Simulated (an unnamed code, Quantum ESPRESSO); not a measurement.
# puckered SnS, 1 layer: biaxial strain by an ASE script, part 2 of 2

Wanted: deformation of the bands of puckered SnS, 1 layer, driven from Python.

Quantum ESPRESSO 7.5; plane-wave DFT, PBE, GBRV ultrasoft pseudopotentials; geometry by the unnamed code with PAW datasets.

So far: The starting structure; Geometry from the unnamed code.

### Step 3. The script

Under ESM bc1 levels count from the vacuum, or from the mean of the two vacuum levels where the sheet has a dipole, so band edges at unlike strains can be compared.

Level of this step: plane-wave DFT, PBE, GBRV ultrasoft pseudopotentials (Quantum ESPRESSO 7.5).

File run.py:

```python
import json
import numpy as np
from ase import Atoms
from ase.calculators.espresso import Espresso, EspressoProfile

profile = EspressoProfile(command='mpirun -n 2 pw.x -nk 2', pseudo_dir='../pseudo')
pseudopotentials = {'S': 's_pbe_v1.4.uspp.F.UPF', 'Sn': 'sn_pbe_v1.4.uspp.F.UPF'}
system = {'ecutwfc': 40, 'ecutrho': 200, 'occupations': 'smearing', 'smearing': 'fd', 'degauss': 0.002}


def calculator(name, kpts, **extra):
    data = dict(control=dict(tprnfor=True, verbosity='high', disk_io='none'),
                system=system | extra,
                electrons=dict(conv_thr=1e-09, mixing_beta=0.4, mixing_mode='plain',
                               electron_maxstep=100))
    return Espresso(profile=profile, directory=name, pseudopotentials=pseudopotentials, kpts=kpts, input_data=data)


def centre(atoms):
    z = atoms.positions[:, 2]
    atoms.positions[:, 2] -= (z.max() + z.min()) / 2  # ESM wants the slab about z = 0
    return atoms

sheet = Atoms(
    ['Sn', 'S', 'S', 'Sn'],
    scaled_positions=[
        [0.0424601666, 0.0000000000, 0.4189396160],
        [0.4575394631, 0.5000000000, 0.4355403648],
        [0.9575399091, 0.0000000000, 0.5644596891],
        [0.5424604613, 0.5000000000, 0.5810603301]],
    cell=[
        [4.336399933038, 0.000000000000, 0.000000000000],
        [0.000000000000, 4.065930230362, 0.000000000000],
        [0.000000000000, 0.000000000000, 17.637600000000]],
    pbc=True)

rows = []
for strain in [-0.03, -0.015, 0.0, 0.015, 0.03]:
    atoms = sheet.copy()
    atoms.set_cell(sheet.cell.array * [[1 + strain], [1 + strain], [1]], scale_atoms=True)
    atoms = centre(atoms)
    atoms.calc = calculator(f's{strain:+.3f}', (10, 10, 1), assume_isolated='esm', esm_bc='bc1', nbnd=24)
    energy = atoms.get_potential_energy()
    levels = np.array([atoms.calc.get_eigenvalues(kpt=i) for i in range(len(atoms.calc.get_ibz_k_points()))])
    top, bottom = levels[:, 19].max(), levels[:, 20].min()
    direct = (levels[:, 20] - levels[:, 19]).min()
    rows.append([strain, energy, top, bottom, direct])
    print(f'strain {strain:+.3f}: E = {energy:.5f} eV, valence top {top:.3f}, conduction bottom {bottom:.3f}, '
          f'gap {bottom - top:.3f}, least direct gap {direct:.3f} eV')

x, energy, top, bottom, direct = np.array(rows).T
area = np.linalg.norm(np.cross(*sheet.cell[:2]))
stiffness = np.polyfit(x, energy, 2)[0] / area * 16.0218  # C11 + C12, heights clamped
print(f'valence and conduction edges move by {np.polyfit(x, top, 1)[0]:.2f} and {np.polyfit(x, bottom, 1)[0]:.2f} eV per unit biaxial strain')
print(f'C11 + C12 with clamped heights: {stiffness:.1f} N/m')
json.dump(dict(rows=rows, stiffness=stiffness), open('result.json', 'w'))
```

Launch:

```bash
$ OMP_NUM_THREADS=1 python run.py
```

The program printed:

```text
strain -0.030: E = -4990.38771 eV, valence top -4.409, conduction bottom -3.093, gap 1.316, least direct gap 1.539 eV
strain -0.015: E = -4990.45291 eV, valence top -4.539, conduction bottom -3.109, gap 1.430, least direct gap 1.588 eV
strain +0.000: E = -4990.47339 eV, valence top -4.660, conduction bottom -3.155, gap 1.506, least direct gap 1.635 eV
strain +0.015: E = -4990.45548 eV, valence top -4.773, conduction bottom -3.198, gap 1.575, least direct gap 1.679 eV
strain +0.030: E = -4990.40497 eV, valence top -4.876, conduction bottom -3.239, gap 1.637, least direct gap 1.718 eV
valence and conduction edges move by -7.78 and -2.54 eV per unit biaxial strain
C11 + C12 with clamped heights: 77.8 N/m
```

The input that ASE wrote for the first run, and its log:

```
&CONTROL
   verbosity        = 'high'
   tprnfor          = .true.
   disk_io          = 'none'
   pseudo_dir       = '../pseudo'
/
&SYSTEM
   nbnd             = 24
   ecutwfc          = 40
   ecutrho          = 200
   occupations      = 'smearing'
   degauss          = 0.002
   smearing         = 'fd'
   assume_isolated  = 'esm'
   esm_bc           = 'bc1'
   ntyp             = 2
   nat              = 4
   ibrav            = 0
/
&ELECTRONS
   electron_maxstep = 100
   conv_thr         = 1e-09
   mixing_mode      = 'plain'
   mixing_beta      = 0.4
/
&IONS
/
&CELL
/
&FCP
/
&RISM
/
ATOMIC_SPECIES
Sn 118.71 sn_pbe_v1.4.uspp.F.UPF
S 32.06 s_pbe_v1.4.uspp.F.UPF

K_POINTS automatic
10 10 1  0 0 0

CELL_PARAMETERS angstrom
4.20630793504686 0.00000000000000 0.00000000000000
0.00000000000000 3.94395232345114 0.00000000000000
0.00000000000000 0.00000000000000 17.63760000000000

ATOMIC_POSITIONS angstrom
Sn 0.1786005357 0.0000000000 -1.4297101535  
S 1.9245518742 1.9719761617 -1.1369127865  
S 4.0277077178 0.0000000000 1.1369146878  
Sn 2.2817557428 1.9719761617 1.4297101535
```

```text
Program PWSCF v.7.5 starts
[citation notice left out]

     Parallel version (MPI & OpenMP), running on       2 processor cores
     Number of MPI processes:                 2
     Threads/MPI process:                     1

     MPI processes distributed on     1 nodes
[... 1 line left out ...]

Warning: card &CELL ignored
Warning: card &FCP ignored
Warning: card &RISM ignored

     Current dimensions of program PWSCF are:
     Max number of different atomic species (ntypx) = 10
     Max number of k-points (npk) =  40000
     Max angular momentum in pseudopotentials (lmaxx) =  4
     Message from routine setup:
     using ibrav=0 with symmetry is DISCOURAGED, use correct ibrav instead

     K-points division:     npool     =       2
     Subspace diagonalization in iterative solution of the eigenvalue problem:
     a serial algorithm will be used

     G-vector sticks info
     --------------------
     sticks:   dense  smooth     PW     G-vecs:    dense   smooth      PW
     Sum         943     743    221                94357    67341   10937

     Using Slab Decomposition

     bravais-lattice index     =            0
     lattice parameter (alat)  =       7.9488  a.u.
     unit-cell volume          =    1974.5531 (a.u.)^3
     number of atoms/cell      =            4
     number of atomic types    =            2
     number of electrons       =        40.00
     number of Kohn-Sham states=           24
     kinetic-energy cutoff     =      40.0000  Ry
     charge density cutoff     =     200.0000  Ry
     scf convergence threshold =      1.0E-09
     mixing beta               =       0.4000
     number of iterations used =            8  plain     mixing
     Exchange-correlation=  SLA  PW   PBX  PBC
                           (   1   4   3   4   0   0   0)

     Effective Screening Medium Method
     =================================
     Boundary Conditions: Vacuum-Slab-Vacuum
     total charge in unit cell        =   0.0000
     grid points for fit at edges     =        4

[... 10 lines left out ...]
     PseudoPot. # 1 for Sn read from file:
     ../pseudo/sn_pbe_v1.4.uspp.F.UPF
     Pseudo is Ultrasoft + core correction, Zval = 14.0
     Generated by new atomic code, or converted to UPF format
     Using radial grid of  891 points,  6 beta functions with:
                l(1) =   0
                l(2) =   0
                l(3) =   1
                l(4) =   1
                l(5) =   2
                l(6) =   2
     Q(r) pseudized with  8 coefficients,  rinner =    1.350   1.350   1.350
                                                       1.350   1.350

     PseudoPot. # 2 for S  read from file:
     ../pseudo/s_pbe_v1.4.uspp.F.UPF
     Pseudo is Ultrasoft + core correction, Zval =  6.0
     Generated by new atomic code, or converted to UPF format
     Using radial grid of  907 points,  6 beta functions with:
                l(1) =   0
[... 876 lines left out ...]
     estimated scf accuracy    <          9.2E-10 Ry
     smearing contrib. (-TS)   =      -0.00000000 Ry
     internal energy E=F+TS    =    -366.78676329 Ry

     The total energy is F=E-TS. E is the sum of the following terms:
     one-electron contribution =     930.73199695 Ry
     hartree contribution      =    -458.66863089 Ry
     xc contribution           =    -102.87939076 Ry
     ewald contribution        =    -735.97073859 Ry

     convergence has been achieved in  28 iterations

     negative rho (up, down):  5.246E-05 0.000E+00

     Forces acting on atoms (cartesian axes, Ry/au):

     atom    1 type  1   force =    -0.01104925    0.00000000   -0.01081889
     atom    2 type  2   force =     0.01104925    0.00000000   -0.00034803
     atom    3 type  2   force =     0.01104925    0.00000000    0.00034803
     atom    4 type  1   force =    -0.01104925   -0.00000000    0.01081889
     The non-local contrib.  to forces
     atom    1 type  1   force =     0.28308313    0.00000000    0.54372966
     atom    2 type  2   force =    -0.06276525    0.00000000    0.12804757
     atom    3 type  2   force =    -0.06276525    0.00000000   -0.12804757
     atom    4 type  1   force =     0.28308313    0.00000000   -0.54372966
     The ionic contribution  to forces
     atom    1 type  1   force =    -1.63170885   -0.00000000  -62.61929938
     atom    2 type  2   force =     1.63170597    0.00000000  -22.86002414
     atom    3 type  2   force =     1.63170690   -0.00000000   22.86004397
     atom    4 type  1   force =    -1.63170402    0.00000000   62.61927955
     The local contribution  to forces
     atom    1 type  1   force =     1.33803275    0.00000000   62.06781151
     atom    2 type  2   force =    -1.56115370    0.00000000   22.73847024
     atom    3 type  2   force =    -1.56116927    0.00000000  -22.73852137
     atom    4 type  1   force =     1.33783524    0.00000000  -62.06781191
     The core correction contribution to forces
     atom    1 type  1   force =    -0.00033257    0.00000000   -0.00307499
     atom    2 type  2   force =     0.00330148   -0.00000000   -0.00685494
     atom    3 type  2   force =     0.00330312    0.00000000    0.00685664
     atom    4 type  1   force =    -0.00035185    0.00000000    0.00307499
     The Hubbard contrib.    to forces
     atom    1 type  1   force =     0.00000000    0.00000000    0.00000000
     atom    2 type  2   force =     0.00000000    0.00000000    0.00000000
     atom    3 type  2   force =     0.00000000    0.00000000    0.00000000
     atom    4 type  1   force =     0.00000000    0.00000000    0.00000000
     The SCF correction term to forces
     atom    1 type  1   force =     0.00000324   -0.00000000    0.00000420
     atom    2 type  2   force =    -0.00001179    0.00000000   -0.00000155
     atom    3 type  2   force =    -0.00001179    0.00000000    0.00000155
     atom    4 type  1   force =     0.00000324   -0.00000000   -0.00000420

     Total force =     0.026883     Total SCF correction =     0.000018
     Message from routine punch:
     Nothing written, as per user request (disk_io='none')

[... 1 line left out ...]

[... 1 line left out ...]

[... 1 line left out ...]

[... 3 lines left out ...]

[... 1 line left out ...]

[... 2 lines left out ...]

[... 1 line left out ...]

[... 1 line left out ...]

=------------------------------------------------------------------------------=
   JOB DONE.
=------------------------------------------------------------------------------=
```

Read from the output:

```
biaxial stiffness : 77.83 N/m
```

Band edge from the vacuum level against biaxial strain:

| biaxial strain (%) | valence top (eV) | conduction bottom (eV) |
| --- | --- | --- |
| -3.00 | -4.41 | -3.09 |
| -1.50 | -4.54 | -3.11 |
| 0.00 | -4.66 | -3.15 |
| 1.50 | -4.77 | -3.20 |
| 3.00 | -4.88 | -3.24 |

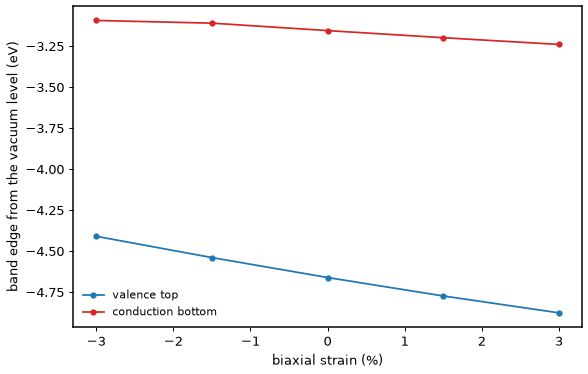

Band edge from the vacuum level, plotted against biaxial strain.

Table of gap by biaxial strain:

| biaxial strain (%) | on the mesh (eV) | least direct (eV) |
| --- | --- | --- |
| -3.00 | 1.32 | 1.54 |
| -1.50 | 1.43 | 1.59 |
| 0.00 | 1.51 | 1.64 |
| 1.50 | 1.57 | 1.68 |
| 3.00 | 1.64 | 1.72 |

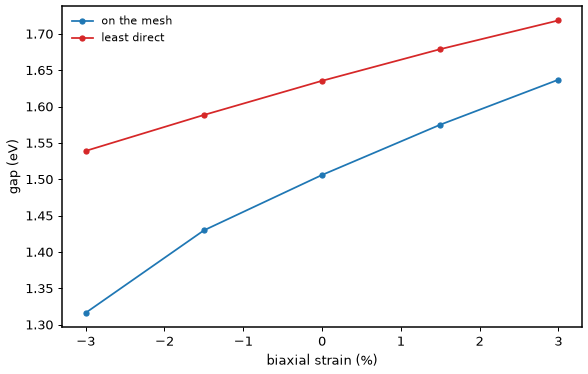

Gap against biaxial strain.

The energy over the lowest by biaxial strain:

| biaxial strain (%) | energy over the lowest (meV) |
| --- | --- |
| -3.00 | 85.7 |
| -1.50 | 20.5 |
| 0.00 | 0 |
| 1.50 | 17.9 |
| 3.00 | 68.4 |

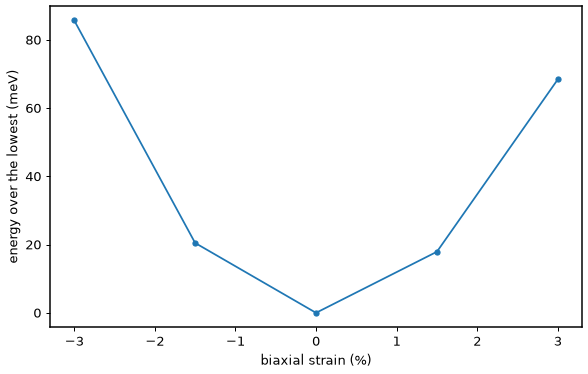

Energy over the lowest against biaxial strain.

### Step 4. Running the series: PBE, SSSP efficiency

Level of this step: plane-wave DFT, PBE, SSSP efficiency pseudopotentials (Quantum ESPRESSO 7.5).

run.py is the input of step 3 with these lines changed:

```diff
@@ -6,4 +6,4 @@
 profile = EspressoProfile(command='mpirun -n 2 pw.x -nk 2', pseudo_dir='../pseudo')
-pseudopotentials = {'S': 's_pbe_v1.4.uspp.F.UPF', 'Sn': 'sn_pbe_v1.4.uspp.F.UPF'}
-system = {'ecutwfc': 40, 'ecutrho': 200, 'occupations': 'smearing', 'smearing': 'fd', 'degauss': 0.002}
+pseudopotentials = {'S': 's_pbe_v1.4.uspp.F.UPF', 'Sn': 'Sn_pbe_v1.uspp.F.UPF'}
+system = {'ecutwfc': 45, 'ecutrho': 360, 'occupations': 'smearing', 'smearing': 'fd', 'degauss': 0.002}
```

Launch:

```bash
$ OMP_NUM_THREADS=1 python run.py
```

The program printed:

```text
strain -0.030: E = -5099.27968 eV, valence top -4.408, conduction bottom -3.092, gap 1.315, least direct gap 1.539 eV
strain -0.015: E = -5099.34656 eV, valence top -4.537, conduction bottom -3.107, gap 1.430, least direct gap 1.589 eV
strain +0.000: E = -5099.36841 eV, valence top -4.659, conduction bottom -3.153, gap 1.506, least direct gap 1.636 eV
strain +0.015: E = -5099.35169 eV, valence top -4.771, conduction bottom -3.196, gap 1.575, least direct gap 1.679 eV
strain +0.030: E = -5099.30223 eV, valence top -4.874, conduction bottom -3.237, gap 1.637, least direct gap 1.719 eV
valence and conduction edges move by -7.79 and -2.53 eV per unit biaxial strain
C11 + C12 with clamped heights: 78.2 N/m
```

Read from the output:

```
biaxial stiffness : 78.25 N/m
```

The band edge from the vacuum level by biaxial strain:

| biaxial strain (%) | valence top (eV) | conduction bottom (eV) |
| --- | --- | --- |
| -3.00 | -4.41 | -3.09 |
| -1.50 | -4.54 | -3.11 |
| 0.00 | -4.66 | -3.15 |
| 1.50 | -4.77 | -3.20 |
| 3.00 | -4.87 | -3.24 |

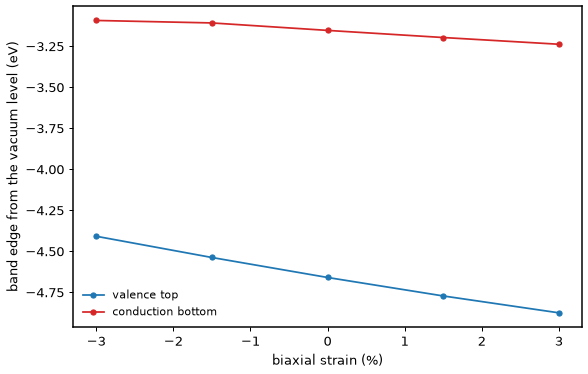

Band edge from the vacuum level against biaxial strain.

Gap against biaxial strain:

| biaxial strain (%) | on the mesh (eV) | least direct (eV) |
| --- | --- | --- |
| -3.00 | 1.32 | 1.54 |
| -1.50 | 1.43 | 1.59 |
| 0.00 | 1.51 | 1.64 |
| 1.50 | 1.58 | 1.68 |
| 3.00 | 1.64 | 1.72 |

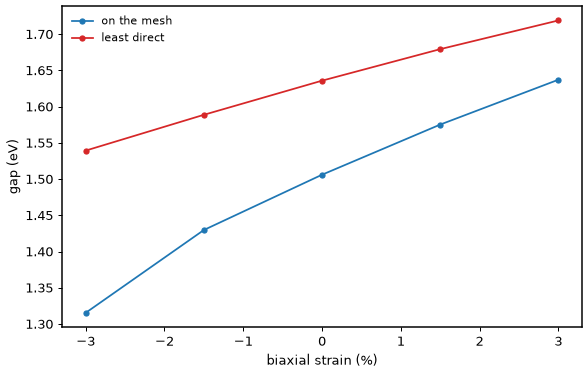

Gap, plotted against biaxial strain.

Table of energy over the lowest by biaxial strain:

| biaxial strain (%) | energy over the lowest (meV) |
| --- | --- |
| -3.00 | 88.7 |
| -1.50 | 21.9 |
| 0.00 | 0 |
| 1.50 | 16.7 |
| 3.00 | 66.2 |

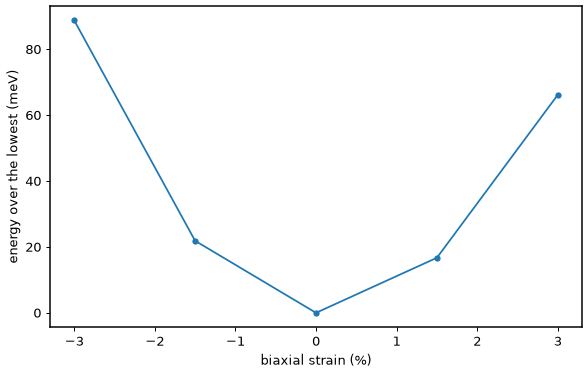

Energy over the lowest against biaxial strain.

### Step 5. By hand

Under equal strain ε in the plane, E = A ((C11 + C22)/2 + C12) ε². From the points at ±1.5 %: d²E/dε² = (20.48 + 17.91 − 2 × 0.00) meV / 0.015² = 171 eV, and 171/(2 × 17.631 Å²) × 16.02 = 78 N/m.

### Step 6. Outcome

```
(C11 + C22)/2 + C12, heights clamped, PBE, GBRV ultrasoft                    : 78 N/m
gap on the mesh at zero strain, PBE, GBRV ultrasoft                          : 1.51 eV
valence top below the vacuum at zero strain, PBE, GBRV ultrasoft             : 4.66 eV
shift of the valence top per unit biaxial strain, PBE, GBRV ultrasoft        : -7.8 eV
shift of the conduction bottom per unit biaxial strain, PBE, GBRV ultrasoft  : -2.5 eV
(C11 + C22)/2 + C12, heights clamped, PBE, SSSP efficiency                   : 78 N/m
gap on the mesh at zero strain, PBE, SSSP efficiency                         : 1.51 eV
valence top below the vacuum at zero strain, PBE, SSSP efficiency            : 4.66 eV
shift of the valence top per unit biaxial strain, PBE, SSSP efficiency       : -7.8 eV
shift of the conduction bottom per unit biaxial strain, PBE, SSSP efficiency : -2.5 eV
```

In words: The sheet's biaxial stiffness comes to 78 N/m and its gap at zero strain to 1.51 eV (PBE, GBRV ultrasoft). From −3 % to +3 % the gap on the mesh goes from 1.32 to 1.64 eV; it is indirect at every strain. Heights are clamped under strain, which makes a sheet with several atomic planes too stiff. Semilocal gaps are too small. Spin-orbit coupling is left out; depending on the atoms that carry the levels of interest, it can split and shift them by tens to hundreds of meV.

[Logs are printed without paths, hosts, clocks, repeated set-up lines and the standing remarks that a program may print on its own settings, such as how far it seeks lower states.]

[Hosts, paths, dates, database ids (printed as entryN), source tags and the programs' standing remarks are cut or masked in the printed files.]

[Maps of the electrostatic potential energy from the unnamed code leave out the sawtooth potential of an applied field or a dipole correction, so their vacuum need not be flat; planar profiles and work functions include it.]
